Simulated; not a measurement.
# How CdS(110) slab, H on both faces changes with atomic planes

How do forces, levels, charges and cost change as the structure grows and the share of atoms at its surface or edge shifts?

Computed with an electronic-structure code: Kohn-Sham DFT, PBE, PAW (set soft_2). Every run is a single point, with the atoms held where the recipe put them (cutoff of the plane-wave runs 420 eV, fermi-dirac smearing of 0.025 eV).

First member: zinc-blende CdS (a = 5.818 Å), (110) slab of 2 atomic planes, 5 x 3 surface cells, H on the broken bonds of both faces, 12 Å of vacuum; displaced by a Gaussian of 0.02 Å.

Last member: zinc-blende CdS (a = 5.818 Å), (110) slab of 10 atomic planes, 5 x 3 surface cells, H on the broken bonds of both faces, 12 Å of vacuum; displaced by a Gaussian of 0.02 Å.

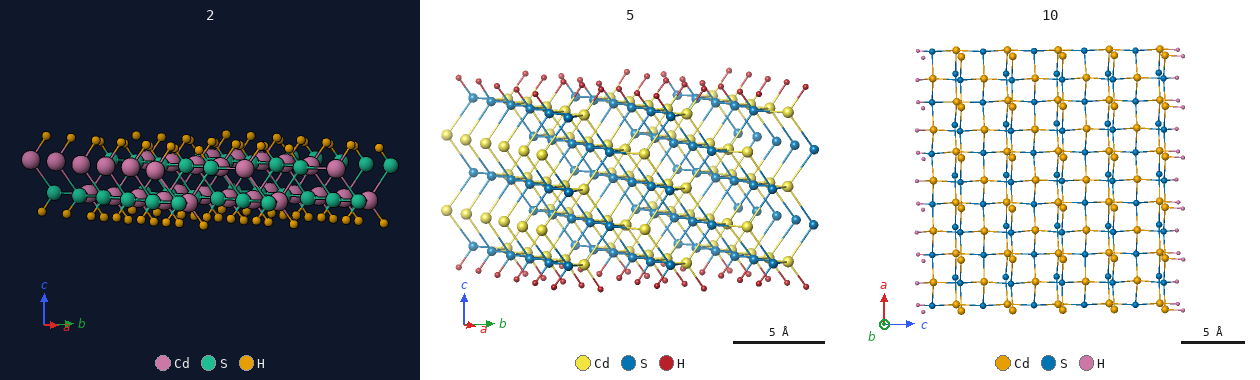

Three members of the series, labelled by atomic planes. Bonds to atoms that aren't drawn are left out. Some periodic images of atoms are drawn too. Drawn is a slice 9 Å thick, seen along the normal of the ac plane.

The members:

| atomic planes | reduced formula | atoms | valence electrons | k-mesh | basis |
| --- | --- | --- | --- | --- | --- |
| 2 | CdH2S | 120 | 840 | 1×1×1 | plane waves |
| 3 | Cd3H4S3 | 150 | 1230 | 1×1×1 | plane waves |
| 4 | CdHS | 180 | 1620 | 1×1×1 | plane waves |
| 5 | Cd5H4S5 | 210 | 2010 | 1×1×1 | plane waves |
| 6 | Cd3H2S3 | 240 | 2400 | 1×1×1 | plane waves |
| 8 | Cd2HS2 | 300 | 3180 | 1×1×1 | plane waves |
| 10 | Cd5H2S5 | 360 | 3960 | 1×1×1 | plane waves |

The input of the first member, without its atom lines; other members have their own cell and atoms, and may differ in mesh, basis and outputs:

```yaml
crystal:
  lattice:
    - [20.56974, 0.0, 0.0]
    - [0.0, 17.454, 0.0]
    - [0.0, 0.0, 16.83306]
  atoms:
    [... 120 lines ...]
kpoints:
  mp_grid: { grid: [1, 1, 1] }
hamiltonian:
  xc: pbe
scf:
  occupations: { method: fermi_dirac, width: 0.025 }
output:
  forces: true
  populations: true
  dos:
    method: { smearing: { sigma: 0.08 } }
    de: 0.1
    projected:
      site_lists:
        Cd: [Cd]
        H: [H]
        S: [S]
        slab: [0, 1, 2, 3, 4, 5, 6, 7, 8, 9, 10, 11, 12, 13, 14, 15, 16, 17, 18, 19, 20, 21, 22, 23, 24, 25, 26, 27, 28, 29, 30, 31, 32, 33, 34, 35, 36, 37, 38, 39, 40, 41, 42, 43, 44, 45, 46, 47, 48, 49, 50, 51, 52, 53, 54, 55, 56, 57, 58, 59]
        hydrogen: [60, 61, 62, 63, 64, 65, 66, 67, 68, 69, 70, 71, 72, 73, 74, 75, 76, 77, 78, 79, 80, 81, 82, 83, 84, 85, 86, 87, 88, 89, 90, 91, 92, 93, 94, 95, 96, 97, 98, 99, 100, 101, 102, 103, 104, 105, 106, 107, 108, 109, 110, 111, 112, 113, 114, 115, 116, 117, 118, 119]
  eigenvalues: true
```

Predict the trends along the series.

Results; charges are mean Löwdin charges in e:

| atomic planes | r.m.s. force (eV/Å) | gap (eV) | q(S) | q(Cd) | q(H) |
| --- | --- | --- | --- | --- | --- |
| 2 | 0.608 | 3.08 | -0.64 | +1.22 | -0.15 |
| 3 | 0.569 | 2.05 | -0.79 | +1.24 | -0.15 |
| 4 | 0.529 | 2.00 | -0.86 | +1.25 | -0.15 |
| 5 | 0.461 | 1.66 | -0.91 | +1.25 | -0.15 |
| 6 | 0.448 | 1.56 | -0.93 | +1.26 | -0.15 |
| 8 | 0.374 | 1.35 | -0.97 | +1.26 | -0.15 |
| 10 | 0.365 | 1.28 | -0.99 | +1.26 | -0.15 |

The gap is that between the highest filled and lowest empty Kohn-Sham level on the run's k-points; surface or edge levels can set it, and semilocal functionals tend to put gaps under measured ones. The projection misses up to 0.088 e an atom, so the charges add up to more than the cell's charge. Each mean runs over all atoms of an element, whatever their surroundings.

Bonds in each cell, which the recipe sets and DFT didn't move; cutoffs follow each cell's own g(r) within set bounds (mean length in Å, and neighbours of the second kind about the first):

| atomic planes | Cd-S length | Cd-S count | Cd-H length | Cd-H count |
| --- | --- | --- | --- | --- |
| 2 | 2.521 | 3.00 | 1.704 | 1.00 |
| 3 | 2.518 | 3.33 | 1.708 | 0.67 |
| 4 | 2.520 | 3.50 | 1.691 | 0.50 |
| 5 | 2.520 | 3.60 | 1.700 | 0.40 |
| 6 | 2.519 | 3.67 | 1.698 | 0.33 |
| 8 | 2.519 | 3.75 | 1.708 | 0.25 |
| 10 | 2.520 | 3.80 | 1.700 | 0.20 |

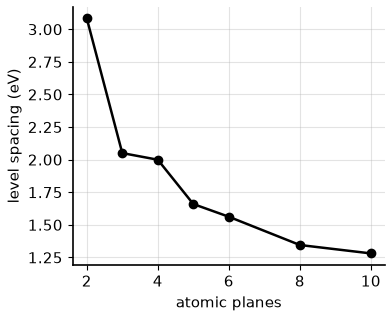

Results against atomic planes.

Cost on 1 × NVIDIA GB200 with 32 threads of Arm Neoverse V2, shared host:

| atomic planes | atoms | basis | k-mesh | SCF cycles | time | host memory (GiB) | planned on the GPU (GiB) | Δ force from the first basis (meV/Å) |
| --- | --- | --- | --- | --- | --- | --- | --- | --- |
| 2 | 120 | plane waves | 1×1×1 | 8 | 2.6 s | 2.0 | 10 | - |
| 2 | 120 | support functions | 1×1×1 | 14 | 4.2 s | 1.9 | 6.3 | 2.2 |
| 3 | 150 | plane waves | 1×1×1 | 9 | 3.8 s | 2.1 | 14 | - |
| 3 | 150 | support functions | 1×1×1 | 13 | 5.2 s | 2.1 | 6.7 | 2.0 |
| 4 | 180 | plane waves | 1×1×1 | 9 | 4.6 s | 2.4 | 17 | - |
| 4 | 180 | support functions | 1×1×1 | 13 | 5.2 s | 2.0 | 7.9 | 1.8 |
| 5 | 210 | plane waves | 1×1×1 | 9 | 5.6 s | 2.4 | 22 | - |
| 5 | 210 | support functions | 1×1×1 | 18 | 7 s | 1.9 | 8.8 | 1.6 |
| 6 | 240 | plane waves | 1×1×1 | 9 | 7.1 s | 2.9 | 26 | - |
| 6 | 240 | support functions | 1×1×1 | 18 | 7.5 s | 2.1 | 9.9 | 1.5 |
| 8 | 300 | plane waves | 1×1×1 | 9 | 10 s | 4.0 | 37 | - |
| 8 | 300 | support functions | 1×1×1 | 18 | 9.5 s | 2.3 | 12 | 1.3 |
| 10 | 360 | plane waves | 1×1×1 | 9 | 14 s | 5.2 | 51 | - |
| 10 | 360 | support functions | 1×1×1 | 18 | 11 s | 2.6 | 14 | 1.2 |

Times include the outputs that each run asked for, on hosts shared with other jobs.

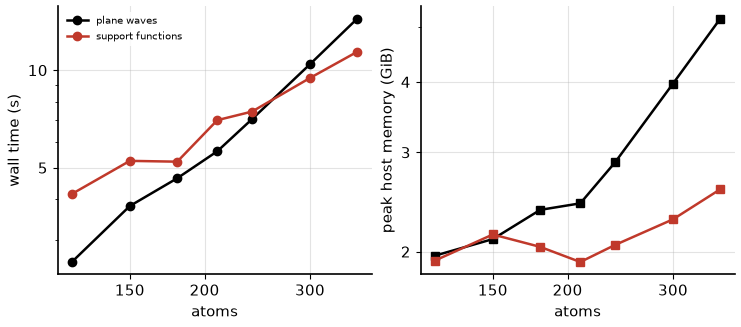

Wall time and memory against the number of atoms.

**Reading.** The gap goes steadily from 3.08 eV at 2 to 1.28 eV at 10 planes; some meshes are coarse and needn't hold the band edges. The mean charge on S goes steadily from -0.64 e at 2 to -0.99 e at 10 planes. With plane waves the wall time grows about as the 1.7 power of the atom count between 180 and 360 atoms. With support functions the wall time grows about as the 1.1 power of the atom count between 180 and 360 atoms. Runs this short hold fixed overheads, which flatten the slope. Support functions take 0.79 to 1.6 times the wall time of plane waves (the times hold unlike extra outputs). The r.m.s. force goes steadily from 0.61 eV/Å at 2 to 0.36 eV/Å at 10 planes. The composition changes with the cut, as the formulas show, and that bears on charges and levels too.

**Limits.** Beside vacuum, support functions can miss their usual error bounds without a warning. Caps of real hydrogen don't mimic the fractional bonds of a polar compound, so surface states and strained caps may belong to the model. The random displacements of the recipe add to the forces of every member.

[Logs are printed without paths, hosts, clocks, repeated set-up lines and the standing remarks that a program may print on its own settings, such as how far it seeks lower states.]

[Hosts, paths, dates, database ids (printed as entryN), source tags and the programs' standing remarks are cut or masked in the printed files.]
